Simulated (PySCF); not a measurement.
**singlet [C3H7]−: levels of theory compared**

Wanted: a comparison of 6 runs (BLYP/6-311+G**, CAM-B3LYP/6-311+G**, M06-2X/6-311+G**, r2SCAN/6-311+G**, revPBE/6-311+G**, wB97X/6-311+G**) of singlet [C3H7]−. 

The results are computed with PySCF 2.14.0.

1 further run of the same task is left out (set aside as unsound or not needed).

## (1) The molecule

[C3H7]−: 10 atoms, total charge -1, spin state singlet. As SMILES of the parent species, `C[CH]C`. The shape is that of a PBE0-D4/def2-TZVP optimisation. That shape belongs to the parent species and isn't relaxed for this state.

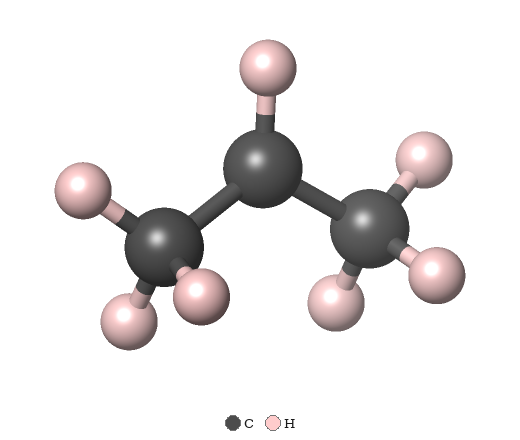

The structure, seen from a chosen angle (carbon dark grey, hydrogen pink).

## (2) A single-point energy at BLYP/6-311+G(d,p) (run 1)

The input, run.py:

```python
from pyscf import gto, dft

system = gto.M(
    atom='''
C   -0.670800   0.774700  -0.789100
C    0.422000  -0.150000  -0.409900
C    0.462500  -0.759500   0.939200
H   -1.652400   0.364700  -0.523700
H   -0.672300   0.993600  -1.858600
H   -0.593400   1.739600  -0.262500
H    1.301400  -0.211400  -1.041000
H   -0.510700  -1.180900   1.217600
H    1.208800  -1.552900   1.010400
H    0.704900  -0.018000   1.717600
''',
    basis='6-311+g**',
    charge=-1,
    max_memory=1860,
    verbose=3,
    spin=0,
)

mf = dft.RKS(system)
mf.xc = 'blyp'
mf.conv_tol = 1e-10
mf.grids.level = 5
mf.kernel()
if not mf.converged:
    mf = mf.newton().run(mf.mo_coeff, mf.mo_occ)

etot = mf.e_tot
print('E(%s) = %.9f' % ('BLYP', etot))
```

Command:

```sh
$ OMP_NUM_THREADS=1 python run.py
```

Log:

```text
converged SCF energy = -118.404292126977
E(BLYP) = -118.404292127
```

Wall time 31 s (1 thread of Intel Xeon at 2.70GHz, shared host); peak memory 0.55 GiB.

## (3) The energy at CAM-B3LYP/6-311+G(d,p) (run 2)

The input, calc.py:

```python
from pyscf import gto, dft

mol = gto.Mole()
mol.atom = '''
C     -1.267628     1.463971    -1.491183
C      0.797464    -0.283459    -0.774599
C      0.873998    -1.435247     1.774831
H     -3.122583     0.689183    -0.989650
H     -1.270463     1.877632    -3.512245
H     -1.121363     3.287368    -0.496053
H      2.459290    -0.399488    -1.967205
H     -0.965083    -2.231578     2.300931
H      2.284301    -2.934556     1.909379
H      1.332068    -0.034015     3.245794
'''
mol.verbose = 3
mol.max_memory = 1860
mol.basis = '6-311+g**'
mol.charge = -1
mol.unit = 'bohr'
mol.build()

calc0 = dft.RKS(mol)
calc0.xc = 'cam-b3lyp'
calc0.conv_tol = 1e-10
calc0.grids.level = 5
calc0.kernel()
if not calc0.converged:
    calc0 = calc0.newton().run(calc0.mo_coeff, calc0.mo_occ)

etot = calc0.e_tot
print('E(%s) = %.9f' % ('CAM-B3LYP', etot))
```

Command:

```sh
$ OMP_NUM_THREADS=1 python calc.py
```

Log:

```text
converged SCF energy = -118.401700674674
E(CAM-B3LYP) = -118.401700675
```

Run time: 58 s. Hardware: 1 thread of Intel Xeon at 2.70GHz, shared host; peak memory 0.56 GiB.

Runs 3 to 5 aren't shown in full; the table further down has their settings and results.

## (4) The energy at wB97X/6-311+G(d,p) (run 6)

The input, input.py:

```python
from pyscf import gto, dft

mol = gto.M(
    atom='''
C     -1.267628     1.463971    -1.491183
C      0.797464    -0.283459    -0.774599
C      0.873998    -1.435247     1.774831
H     -3.122583     0.689183    -0.989650
H     -1.270463     1.877632    -3.512245
H     -1.121363     3.287368    -0.496053
H      2.459290    -0.399488    -1.967205
H     -0.965083    -2.231578     2.300931
H      2.284301    -2.934556     1.909379
H      1.332068    -0.034015     3.245794
''',
    max_memory=1860,
    basis='6-311+g**',
    charge=-1,
    verbose=4,
    unit='bohr',
)

myscf = dft.RKS(mol)
myscf.xc = 'wb97x'
myscf.grids.level = 5
myscf.conv_tol = 1e-10
myscf.kernel()
if not myscf.converged:
    myscf = myscf.newton().run(myscf.mo_coeff, myscf.mo_occ)

e_final = myscf.e_tot
print('Final energy', e_final)
```

Command:

```sh
$ OMP_NUM_THREADS=1 python input.py
```

Log:

```text
PySCF version 2.14.0

[... 87 lines left out ...]
converged SCF energy = -118.439014422208
Final energy -118.43901442220759
```

Run time: 50 s. Hardware: 1 thread of Intel Xeon at 2.70GHz, shared host; peak memory 0.55 GiB.

## (5) All runs side by side

```csv
run,level,energy (Eh),HOMO energy (eV),LUMO energy (eV),HOMO–LUMO gap (eV),wall time
1,BLYP/6-311+G**,-118.404292,3.28,3.73,0.45,31 s
2,CAM-B3LYP/6-311+G**,-118.401701,1.37,4.82,3.44,58 s
3,M06-2X/6-311+G**,-118.406711,1.62,4.50,2.88,54 s
4,r2SCAN/6-311+G**,-118.394523,3.26,4.26,0.99,51 s
5,revPBE/6-311+G**,-118.442218,3.29,3.71,0.42,29 s
6,wB97X/6-311+G**,-118.439014,0.49,5.81,5.32,50 s
```

## (6) What came out

```
                                                    quantity          value
                                         run 6: total energy  -118.43901 Eh
                                          run 6: HOMO energy        0.49 eV
                                          run 6: LUMO energy        5.81 eV
run 6: HOMO–LUMO gap (to an unbound level, set by the basis)        5.32 eV
```

The HOMO–LUMO gap runs from 0.42 eV (revPBE/6-311+G**) to 5.32 eV (wB97X/6-311+G**). The empty levels of an anion lie above zero and hang on the basis. Totals of different functionals can't be ranked against each other. In runs 1, 2, 3, 4, 5, 6 the HOMO lies above zero, so the outermost electron may be held by the basis alone. All runs together took 4.6 min, the longest 58 s.
